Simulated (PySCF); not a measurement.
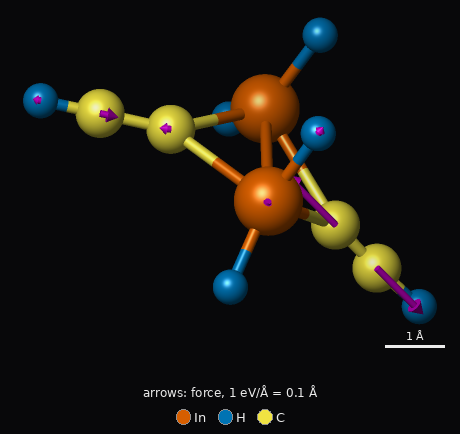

Starting geometry of C4H6In2 with the computed forces as purple arrows. Style: ball-and-stick. Shown from a free direction.

The start comes from GFN2-xTB. Its atoms were then displaced at random by about 0.03 Å.

The calculation used PBE0-D3(BJ)/def2-SVP geometry optimisation, gas phase (PySCF). 

> Is this structure relaxed? If not, where do the atoms go?

It isn't relaxed: the largest force vector, on a C atom, is 13.39 eV/Å. The final displacements have little in common with the starting forces (cosine between the two patterns 0.02). An H atom moves most after the best rigid fit: 0.91 Å. Largest moves by element: H 0.91 Å, C 0.55 Å, In 0.37 Å. Near-neighbour distances that change, for instance: In–In 3.095 → 3.258 Å, H–In 1.613 → 1.714 Å, C–C 1.130 → 1.228 Å, H–In 1.650 → 1.714 Å. Bond angles that change, for instance: In–In–H 138.3° → 112.3°, H–In–In 132.9° → 112.1°, In–In–H 92.5° → 112.4°. Among other motions, torsion angles change about C–In by about 25°, C–In by about 20°. Over 14 geometry steps the energy falls by 20.5 kcal/mol.

Time and hardware: the PBE0-D3(BJ)/def2-SVP geometry optimisation behind this (12 atoms in its input) needed 2.1 min of wall time on one thread of Intel Xeon 6975P-C, with a peak memory of 0.52 GiB. The host was shared with other jobs, which can slow a run.
